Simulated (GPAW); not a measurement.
# How the smearing moves the magnetism of 1 ML Fe on W(001), 2 substrate layers

Two starts of 1 ML Fe on W(001), 2 substrate layers are run at each rung of the smearing. Which rung is enough?

Method: PBE; plane waves with GPAW's PAW setups, scalar-relativistic, in GPAW 26.7.0.

### 1. Starting point

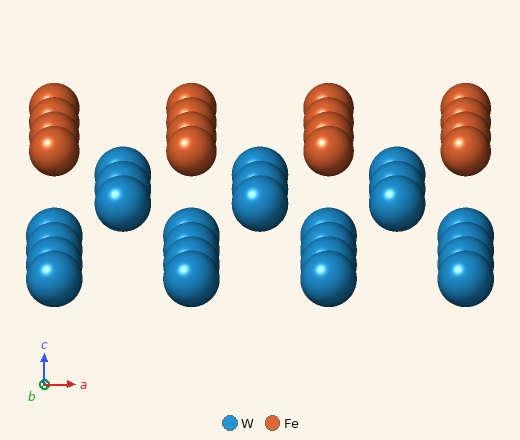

Start, viewed nearly edge on; tungsten blue, iron orange. 3×3×1 cells are drawn. Some periodic images of atoms are drawn too.

The cell holds 3 atoms: 2 W and 1 Fe. Its edges and angles: a = 3.165 Å, b = 3.165 Å, c = 16.965 Å, α = 90.0°, β = 90.0°, γ = 90.0°. pseudomorphic film on the substrate's lattice, hard-sphere layer spacings, unrelaxed, 14 A of vacuum. Vacuum lies along c.

As a file:

```cif
data_structure
_symmetry_space_group_name_H-M 'P 1'
_symmetry_Int_Tables_number 1
_cell_length_a 3.1647
_cell_length_b 3.1647
_cell_length_c 16.9648
_cell_angle_alpha 90.000
_cell_angle_beta 90.000
_cell_angle_gamma 90.000
_cell_volume 169.91
loop_
_atom_site_label
_atom_site_type_symbol
_atom_site_fract_x
_atom_site_fract_y
_atom_site_fract_z
_atom_site_occupancy
W1 W 0.00000 0.00000 0.41262 1
W2 W 0.50000 0.50000 0.50589 1
Fe3 Fe 0.00000 0.00000 0.58738 1
```

### 2. Rung 1 (width 0.4 eV), start ferro +

A wide smearing converges easily but acts like a high temperature on the moments; each rung narrows it.

The input, order1.py:

```python
import json
import numpy as np
from ase import Atoms
from ase.parallel import paropen, parprint
from gpaw import GPAW

atoms = Atoms(['W', 'W', 'Fe'],
    cell=[[3.16469, 0.0, 0.0],
         [0.0, 3.16469, 0.0],
         [0.0, 0.0, 16.964776]],
    scaled_positions=[[0.0, 0.0, 0.41262],
         [0.5, 0.5, 0.505892],
         [0.0, 0.0, 0.58738]],
    pbc=True,
    magmoms=[0.0, 0.0, 2.8])
atoms.calc = GPAW(mode={'name': 'pw', 'ecut': 550},
    xc='PBE',
    kpts={'size': (8, 8, 1), 'gamma': True},
    occupations={'name': 'fermi-dirac', 'width': 0.4},
    convergence={'density': 1e-05, 'energy': 1e-05},
    maxiter=200,
    symmetry={'tolerance': 1e-4},
    txt='order1.txt')
e = atoms.get_potential_energy(force_consistent=True)
res = {'free_energy': e, 'energy_sigma0': atoms.get_potential_energy(), 'fermi_energy': atoms.calc.get_fermi_level()}
res['moments'] = atoms.get_magnetic_moments().tolist()
res['total'] = atoms.get_magnetic_moment()
parprint('site moments (muB):', np.round(res['moments'], 3))
parprint(f"total moment: {res['total']:.3f} muB")
parprint(f'free energy: {e:.6f} eV')
atoms.calc.write('order1.gpw')
with paropen('results.json', 'w') as f:
    json.dump(res, f)
```

Started as:

```
$ OMP_NUM_THREADS=1 mpirun -n 2 gpaw python order1.py > order1.log
```

The log of the run:

```text
site moments (muB): [ 0.115 -0.152  2.272]
total moment: 2.385 muB
free energy: -28.812508 eV

--- order1.txt ---
Input parameters:
  mode=PW(ecut=550),
  convergence={'density': 1e-05, 'energy': 1e-05},
  kpts=MonkhorstPack(size=(8, 8, 1), gamma=True),
  maxiter=200,
  occupations=Occupations(name='fermi-dirac', width=0.4),
  symmetry=Symmetry(tolerance=0.0001),
  xc=XC(name='PBE')

Diagonalizing LCAO Hamiltonian
Converting LCAO to pw mode
   .-------.
  /|       |
 * |       |
 | |       |
 | |       |
 | |       |
 | |       |
 | |       |
 | |       |
 | |       |
 | |       |
 Fe|  W    |
 | |       |
 | |       |
 W |       |
 | |       |
 | |       |
 | |       |
 | |       |
 | |       |
 | |       |
 | .-------.
 |/       /
 *-------*

Atoms  # Å, Bohr magnetons
|   | symbol |        x |        y |        z |    initial magnetic moments |
|---|--------|----------|----------|----------|-----------------------------|
| 0 |      W | 0.000000 | 0.000000 | 7.000006 | ( 0.0000,  0.0000,  0.0000) |
| 1 |      W | 1.582345 | 1.582345 | 8.582344 | ( 0.0000,  0.0000,  0.0000) |
| 2 |     Fe | 0.000000 | 0.000000 | 9.964770 | ( 0.0000,  0.0000,  2.8000) |

Unit cell  # Å
| periodic |        x |        y |         z |   lengths |    angles |
|----------|----------|----------|-----------|-----------|-----------|
|      yes | 3.164690 | 0.000000 |  0.000000 |  3.164690 | 90.000000 |
|      yes | 0.000000 | 3.164690 |  0.000000 |  3.164690 | 90.000000 |
|      yes | 0.000000 | 0.000000 | 16.964776 | 16.964776 | 90.000000 |

Number of symmetries: 8

BZ-sampling:
  Number of BZ points: 64
  Number of IBZ points: 15

  Monkhorst-Pack size: [8, 8, 1]
  Monkhorst-Pack shift: [0.0625, 0.0625, 0.0]

Plane wave coefficients: 5016
Cutoff: 550.0 eV

Spin-components: 2 (collinear spins)
Bands:           28
Projectors:      18
Spin-degeneracy: 1
Datatype:        complex128

Parallelization:
  kpt:    2
  domain: 1
  band:   1

Density:
  Valence electrons: 36.0
  Components: 2
  Grid points: [18 18 96]
  Charge: 0.0  # |e|

Potential:
  Grid points: [18 18 96]

[... setups left out ...]
Reference energy: -912162.797910  # eV

eigensolver:
  PPCG
  Converge bands: occupied
  niter=2

density mixing:
  MSR1-Mixer
  Pratt-step length: 0.05
  Maximum mixing coefficient: 0.75
  Old densities: 10
  SVD Regularization: 0.005
  Good broyden scale: 1.0
  Trust region scale: 1.0
  Backstep threshold: 4.0
  History deletion threshold: 6.0
  Fourier metric: weight=20.0, sigma=0.015

occupation numbers:
  Fermi-Dirac:
    width: 0.4000  # eV

poisson solver:
  ecut: 4400.0  # eV

xc functional:
  name: PBE with 2 nearest neighbor stencil

convergence criteria:
- Maximum integral of absolute [dens]ity change: 1e-05 electrons / valence electron
- Maximum [total energy] change in last 3 cyles: 1e-05 eV / valence electron
- Maximum integral of absolute [eigenst]ate change: 4e-08 eV^2 / valence electron
maximum number of iterations: 200

SCF iterations
|iter     |      energy | eigst |  dens |  magmom |
|---------|-------------|-------|-------|---------|
|iter:   1|       0s |  -30.104640 | +0.12 |       |  +2.8038|
|iter:   2|       6s |  -29.538366 | -1.18 | -0.81 |  +2.7560|
|iter:   3|      12s |  -28.555498 | -1.84 | -0.92 |  +2.7642|
|iter:   4|      18s |  -27.804857 | -1.27 | -1.06 |  +2.6987|
|iter:   5|      24s |  -27.647896 | -1.90 | -1.22 |  +2.6472|
|iter:   6|      30s |  -27.577656 | -2.26 | -1.32 |  +2.5798|
|iter:   7|      36s |  -27.571939 | -2.20 | -1.49 |  +2.4892|
|iter:   8|      42s |  -27.572620 | -3.32 | -1.68 |  +2.4535|
|iter:   9|      48s |  -27.590886 | -3.20 | -1.93 |  +2.3912|
|iter:  10|      54s |  -27.592177 | -3.92 | -2.24 |  +2.3776|
|iter:  11|      60s |  -27.593730 | -4.51 | -2.61 |  +2.3715|
|iter:  12|      66s |  -27.594789 | -4.83 | -2.70 |  +2.3689|
|iter:  13|      72s |  -27.595151 | -5.61 | -3.24 |  +2.3717|
|iter:  14|      78s |  -27.595269 | -5.99 | -3.51 |  +2.3776|
|iter:  15|      84s |  -27.595265c| -6.39 | -3.78 |  +2.3803|
|iter:  16|      90s |  -27.595215c| -6.64 | -3.78 |  +2.3819|
|iter:  17|      96s |  -27.595235c| -6.97 | -4.11 |  +2.3841|
|iter:  18|     102s |  -27.595201c| -7.51c| -4.24 |  +2.3848|
|iter:  19|     105s |  -27.595205c| -7.85c| -4.82 |  +2.3851|
|iter:  20|     108s |  -27.595212c| -8.00c| -5.03c|  +2.3853|

Converged in 20 steps
Energy contributions relative to reference atoms: (reference = -912162.797910)

Energy contributions:
  Kinetic:          -1.796980
  Coulomb:          -1.618040
  Zero:             -0.068055
  External:          0.000000
  Xc:              -22.894841
  Entropy:          -2.434592
  Spinorbit:         0.000000
  ----------------------------
  Free energy:     -28.812508
  Extrapolated:    -27.595212

dipole moment: (-19.462534, -19.462534, 0.006728)  # |e|*Ang

Total magnetic moment: (0.000000, 0.000000, 2.385316)

Local magnetic moments
|        x |        y |         z |
|----------|----------|-----------|
| 0.000000 | 0.000000 |  0.114569 |  # W    0
| 0.000000 | 0.000000 | -0.152194 |  # W    1
| 0.000000 | 0.000000 |  2.271875 |  # Fe   2

Fermi level: 0.370
Eigenvalues  # (at kpt = [0.000, 0.000, 0.000])
| band index |      eig [eV] | occ [0-1] |      eig [eV] | occ [0-1] |
|------------|---------------|-----------|---------------|-----------|
|          0 |       -73.475 |     1.000 |       -73.473 |     1.000 |
|        ... |               |           |               |           |
|         11 |        -3.511 |     1.000 |        -2.868 |     1.000 |
|         12 |        -2.193 |     0.998 |        -1.008 |     0.969 |
|         13 |        -1.723 |     0.995 |        -0.202 |     0.807 |
|         14 |        -1.723 |     0.995 |        -0.202 |     0.807 |
|         15 |        -1.567 |     0.992 |        -0.181 |     0.798 |
|         16 |        -1.047 |     0.972 |         0.214 |     0.596 |
|         17 |        -0.021 |     0.727 |         0.413 |     0.473 |
|         18 |        -0.021 |     0.727 |         0.413 |     0.473 |
|         19 |         0.116 |     0.654 |         0.813 |     0.248 |
|         20 |         0.729 |     0.289 |         1.430 |     0.066 |
|         21 |         1.074 |     0.147 |         1.532 |     0.052 |
|         22 |         2.656 |     0.003 |         2.856 |     0.002 |
|         23 |         2.656 |     0.003 |         2.856 |     0.002 |
|         24 |         3.138 |     0.001 |         3.402 |     0.001 |
|         25 |         4.129 |     0.000 |         4.233 |     0.000 |
|        ... |               |           |               |           |
|         27 |         4.507 |     0.000 |         4.563 |     0.000 |

No gap
No difference between direct/indirect transitions
```

It took 2 min on 2 MPI ranks of Arm Neoverse N1, shared host; peak memory 0.53 GiB.

Spin moment in the augmentation sphere by atom:

| atom | spin moment in the augmentation sphere (μB) |
| --- | --- |
| W1 | 0.11 |
| W2 | -0.15 |
| Fe3 | 2.27 |

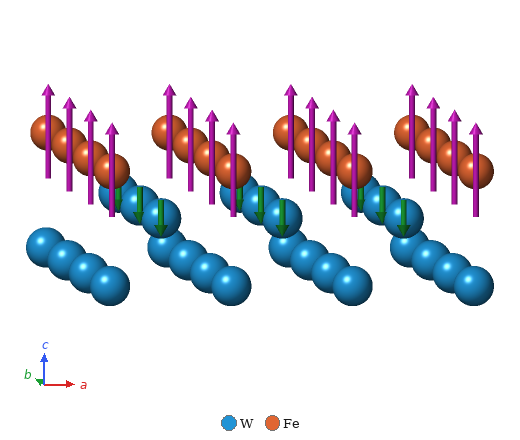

Spin moment in the augmentation sphere as arrows, the longest 2.27 μB. Up and down stand for the sign. Arrows give size and sign along the axis of quantisation, drawn up and down the page. Each arrow also spans its atom, so small moments look longer than they are. The two directions have two colours. 3×3×1 cells are drawn. Some periodic images of atoms are drawn too.

Read from the output:

- magnetization: 2.385 μB
- final state: ferromagnetic

After 20 cycles the largest moment stands at 2.27 μB.

### 3. Rung 1 (width 0.4 eV), start antiferro q=(1/2,1/2,0) +-

The second start gives the energy difference between the two end states, the quantity that is followed up the ladder. Its q is in fractions of the reciprocal vectors of the first run's cell.

The input, order2.py:

```python
import json
import numpy as np
from ase import Atoms
from ase.parallel import paropen, parprint
from gpaw import GPAW

atoms = Atoms(['W', 'W', 'W', 'W', 'Fe', 'Fe'],
    cell=[[6.32938, 0.0, 0.0],
         [3.16469, 3.16469, 0.0],
         [0.0, 0.0, 16.964776]],
    scaled_positions=[[0.0, 0.0, 0.41262],
         [0.5, 0.0, 0.41262],
         [0.0, 0.5, 0.505892],
         [0.5, 0.5, 0.505892],
         [0.0, 0.0, 0.58738],
         [0.5, 0.0, 0.58738]],
    pbc=True,
    magmoms=[0.0, 0.0, 0.0, 0.0, 2.8, -2.8])
atoms.calc = GPAW(mode={'name': 'pw', 'ecut': 550},
    xc='PBE',
    kpts={'size': (4, 8, 1), 'gamma': True},
    occupations={'name': 'fermi-dirac', 'width': 0.4},
    convergence={'density': 1e-05, 'energy': 1e-05},
    maxiter=200,
    symmetry={'tolerance': 1e-4},
    txt='order2.txt')
e = atoms.get_potential_energy(force_consistent=True)
res = {'free_energy': e, 'energy_sigma0': atoms.get_potential_energy(), 'fermi_energy': atoms.calc.get_fermi_level()}
res['moments'] = atoms.get_magnetic_moments().tolist()
res['total'] = atoms.get_magnetic_moment()
parprint('site moments (muB):', np.round(res['moments'], 3))
parprint(f"total moment: {res['total']:.3f} muB")
parprint(f'free energy: {e:.6f} eV')
atoms.calc.write('order2.gpw')
with paropen('results.json', 'w') as f:
    json.dump(res, f)
```

Started as:

```
$ OMP_NUM_THREADS=1 mpirun -n 2 gpaw python order2.py > order2.log
```

The log of the run:

```text
UserWarning: Initial realspace grid (35,25,96) inconsistent with symmetries.
UserWarning: Initial realspace grid (35,25,96) inconsistent with symmetries.
UserWarning: Using symmetrized grid: (35,35,96).

UserWarning: Using symmetrized grid: (35,35,96).

site moments (muB): [ 0.188 -0.188 -0.    -0.     2.357 -2.357]
total moment: -0.000 muB
free energy: -57.671574 eV

--- order2.txt ---
Input parameters:
  mode=PW(ecut=550),
  convergence={'density': 1e-05, 'energy': 1e-05},
  kpts=MonkhorstPack(size=(4, 8, 1), gamma=True),
  maxiter=200,
  occupations=Occupations(name='fermi-dirac', width=0.4),
  symmetry=Symmetry(tolerance=0.0001),
  xc=XC(name='PBE')

Diagonalizing LCAO Hamiltonian
Converting LCAO to pw mode

       Fe   W Fe   W

       W      W

Atoms  # Å, Bohr magnetons
|   | symbol |        x |        y |        z |    initial magnetic moments |
|---|--------|----------|----------|----------|-----------------------------|
| 0 |      W | 0.000000 | 0.000000 | 7.000006 | ( 0.0000,  0.0000,  0.0000) |
| 1 |      W | 3.164690 | 0.000000 | 7.000006 | ( 0.0000,  0.0000,  0.0000) |
| 2 |      W | 1.582345 | 1.582345 | 8.582344 | ( 0.0000,  0.0000,  0.0000) |
| 3 |      W | 4.747035 | 1.582345 | 8.582344 | ( 0.0000,  0.0000,  0.0000) |
| 4 |     Fe | 0.000000 | 0.000000 | 9.964770 | ( 0.0000,  0.0000,  2.8000) |
| 5 |     Fe | 3.164690 | 0.000000 | 9.964770 | ( 0.0000,  0.0000, -2.8000) |

Number of symmetries: 4

BZ-sampling:
  Number of BZ points: 32
  Number of IBZ points: 13

  Monkhorst-Pack size: [4, 8, 1]
  Monkhorst-Pack shift: [0.125, 0.0625, 0.0]

Plane wave coefficients: 9986
Cutoff: 550.0 eV

[...]
Converged in 33 steps
Energy contributions relative to reference atoms: (reference = -1824325.595820)

Energy contributions:
  Kinetic:          -3.517803
  Coulomb:          -3.303738
  Zero:             -0.135588
  External:          0.000000
  Xc:              -46.036072
  Entropy:          -4.678373
  Spinorbit:         0.000000
  ----------------------------
  Free energy:     -57.671574
  Extrapolated:    -55.332388

dipole moment: (-101.475259, -38.928649, 0.012793)  # |e|*Ang

Total magnetic moment: (0.000000, 0.000000, -0.000001)

Local magnetic moments
|        x |        y |         z |
|----------|----------|-----------|
| 0.000000 | 0.000000 |  0.187791 |  # W    0
| 0.000000 | 0.000000 | -0.187791 |  # W    1
| 0.000000 | 0.000000 | -0.000000 |  # W    2
| 0.000000 | 0.000000 | -0.000000 |  # W    3
| 0.000000 | 0.000000 |  2.357462 |  # Fe   4
| 0.000000 | 0.000000 | -2.357462 |  # Fe   5

Fermi level: 0.362
Eigenvalues  # (at kpt = [0.000, 0.000, 0.000])
| band index |      eig [eV] | occ [0-1] |      eig [eV] | occ [0-1] |
|------------|---------------|-----------|---------------|-----------|
|          0 |       -73.476 |     1.000 |       -73.476 |     1.000 |
|        ... |               |           |               |           |
|         28 |        -1.101 |     0.975 |        -1.101 |     0.975 |
|         29 |        -0.521 |     0.901 |        -0.521 |     0.901 |
|         30 |        -0.521 |     0.901 |        -0.521 |     0.901 |
|         31 |        -0.423 |     0.877 |        -0.423 |     0.877 |
[...]
|         41 |         2.264 |     0.009 |         2.264 |     0.009 |
|         42 |         2.762 |     0.002 |         2.762 |     0.002 |
|         43 |         2.762 |     0.002 |         2.762 |     0.002 |
|        ... |               |           |               |           |
|         47 |         3.806 |     0.000 |         3.806 |     0.000 |

No gap
No difference between direct/indirect transitions
```

The job ended after 16 min (2 MPI ranks; peak memory 1.2 GiB; 31 min of CPU time).

Spin moment in the augmentation sphere by atom:

| atom | spin moment in the augmentation sphere (μB) |
| --- | --- |
| W1 | 0.19 |
| W2 | -0.19 |
| W3 | 0.00 |
| W4 | 0.00 |
| Fe5 | 2.36 |
| Fe6 | -2.36 |

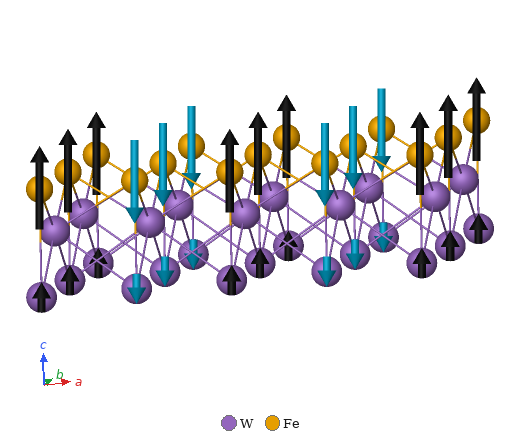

Spin moment in the augmentation sphere as arrows, the longest 2.36 μB. Up and down stand for the sign. Arrows give size and sign along the axis of quantisation, drawn up and down the page. Each arrow also spans its atom, so small moments look longer than they are. The two directions have two colours. 2×2×1 cells are drawn. Some periodic images of atoms are drawn too.

Read from the output:

```yaml
magnetization: 0 μB
final_state: antiferromagnetic
```

This start lies -23.3 meV a seeded atom from the first; its largest moment is 2.36 μB.

### 4. Rung 2 (width 0.2 eV), start ferro +

order1.py is the script of step 2 with these lines changed:

```diff
@@ -18,3 +18,3 @@
     kpts={'size': (8, 8, 1), 'gamma': True},
-    occupations={'name': 'fermi-dirac', 'width': 0.4},
+    occupations={'name': 'fermi-dirac', 'width': 0.2},
     convergence={'density': 1e-05, 'energy': 1e-05},
```

Started as:

```
$ OMP_NUM_THREADS=1 mpirun -n 2 gpaw python order1.py > order1.log
```

The log of the run:

```text
site moments (muB): [ 0.264 -0.189  2.479]
total moment: 2.767 muB
free energy: -27.867869 eV

--- order1.txt ---
Input parameters:
  mode=PW(ecut=550),
  convergence={'density': 1e-05, 'energy': 1e-05},
  kpts=MonkhorstPack(size=(8, 8, 1), gamma=True),
  maxiter=200,
  occupations=Occupations(name='fermi-dirac', width=0.2),
  symmetry=Symmetry(tolerance=0.0001),
  xc=XC(name='PBE')

Diagonalizing LCAO Hamiltonian
[...]
|         14 |        -1.841 |     1.000 |        -0.117 |     0.945 |
[...]
|         23 |         2.691 |     0.000 |         2.965 |     0.000 |
|         24 |         3.154 |     0.000 |         3.465 |     0.000 |
|         25 |         4.165 |     0.000 |         4.341 |     0.000 |
|        ... |               |           |               |           |
|         27 |         4.498 |     0.000 |         4.601 |     0.000 |

No gap
No difference between direct/indirect transitions

[key lines of the parts left out:]
Free energy:     -27.867869
Converged in 22 steps
dipole moment: (-19.471117, -19.471117, 0.004701)  # |e|*Ang
Fermi level: 0.451
```

Elapsed: 2.2 min, on 2 MPI ranks; peak memory 0.56 GiB.

Numbers from this step:

```
magnetization  : 2.767 μB
final state    : ferromagnetic
largest moment : 2.479 μB
```

The largest moment moves by +0.21 μB from rung 1, at 1.1 times its CPU time.

### 5. Rung 2 (width 0.2 eV), start antiferro q=(1/2,1/2,0) +-

order2.py is the script of step 3 with these lines changed:

```diff
@@ -21,3 +21,3 @@
     kpts={'size': (4, 8, 1), 'gamma': True},
-    occupations={'name': 'fermi-dirac', 'width': 0.4},
+    occupations={'name': 'fermi-dirac', 'width': 0.2},
     convergence={'density': 1e-05, 'energy': 1e-05},
```

Started as:

```
$ OMP_NUM_THREADS=1 mpirun -n 2 gpaw python order2.py > order2.log
```

The log of the run:

```text
UserWarning: Initial realspace grid (35,25,96) inconsistent with symmetries.
UserWarning: Initial realspace grid (35,25,96) inconsistent with symmetries.
UserWarning: Using symmetrized grid: (35,35,96).

UserWarning: Using symmetrized grid: (35,35,96).

site moments (muB): [ 0.354 -0.354 -0.    -0.     2.637 -2.637]
total moment: 0.000 muB
free energy: -55.935541 eV

--- order2.txt ---
Input parameters:
[...]
|         31 |        -0.323 |     0.977 |        -0.323 |     0.977 |
[...]
|         41 |         2.335 |     0.000 |         2.335 |     0.000 |
|         42 |         2.864 |     0.000 |         2.864 |     0.000 |
|         43 |         2.864 |     0.000 |         2.864 |     0.000 |
|        ... |               |           |               |           |
|         47 |         3.912 |     0.000 |         3.912 |     0.000 |

No gap
No difference between direct/indirect transitions

[key lines of the parts left out:]
Free energy:     -55.935541
Converged in 27 steps
dipole moment: (-101.516486, -38.948021, 0.005999)  # |e|*Ang
Fermi level: 0.423
```

Elapsed: 13 min, on 2 MPI ranks; peak memory 1.2 GiB; 26 min of CPU time.

Read from the output:

- magnetization: 0 μB
- final state: antiferromagnetic
- largest moment: 2.637 μB

This start lies -99.9 meV a seeded atom from the first, a change of -76.6 meV since rung 1; its largest moment is 2.64 μB.

### 6. Rung 3 (width 0.1 eV), start ferro +

order1.py is the script of step 4 with these lines changed:

```diff
@@ -18,3 +18,3 @@
     kpts={'size': (8, 8, 1), 'gamma': True},
-    occupations={'name': 'fermi-dirac', 'width': 0.2},
+    occupations={'name': 'fermi-dirac', 'width': 0.1},
     convergence={'density': 1e-05, 'energy': 1e-05},
```

Started as:

```
$ OMP_NUM_THREADS=1 mpirun -n 2 gpaw python order1.py > order1.log
```

The log of the run:

```text
site moments (muB): [ 0.385 -0.217  2.496]
total moment: 2.930 muB
free energy: -27.612404 eV

--- order1.txt ---
Input parameters:
  mode=PW(ecut=550),
  convergence={'density': 1e-05, 'energy': 1e-05},
  kpts=MonkhorstPack(size=(8, 8, 1), gamma=True),
  maxiter=200,
  occupations=Occupations(name='fermi-dirac', width=0.1),
  symmetry=Symmetry(tolerance=0.0001),
  xc=XC(name='PBE')

Diagonalizing LCAO Hamiltonian
[...]
|         14 |        -1.845 |     1.000 |        -0.098 |     0.997 |
[...]
|         23 |         2.687 |     0.000 |         3.013 |     0.000 |
|         24 |         3.160 |     0.000 |         3.483 |     0.000 |
|         25 |         4.151 |     0.000 |         4.367 |     0.000 |
|        ... |               |           |               |           |
|         27 |         4.493 |     0.000 |         4.621 |     0.000 |

No gap
No difference between direct/indirect transitions

[key lines of the parts left out:]
Free energy:     -27.612404
Converged in 22 steps
dipole moment: (-19.472967, -19.472967, 0.002326)  # |e|*Ang
Fermi level: 0.487
```

The job ended after 2.2 min (2 MPI ranks; peak memory 0.56 GiB; 4.3 min of CPU time).

Read from the output:

```
magnetization  : 2.930 μB
final state    : ferromagnetic
largest moment : 2.496 μB
```

The largest moment moves by +0.02 μB from rung 2, at 1.0 times its CPU time.

(Part 1 of 2 ends here.)

[Logs and program files are shortened in this print: banners, set-up blocks, solver, clock and traceback lines can be left out without a mark of their own.]

[Logs are printed without paths, hosts, clocks, repeated set-up lines and the standing remarks that a program may print on its own settings, such as how far it seeks lower states.]

[Hosts, paths, dates, database ids (printed as entryN), source tags and the programs' standing remarks are cut or masked in the printed files.]

[Where a cell is said to come from a database of computed structures, the database is the Materials Project.]
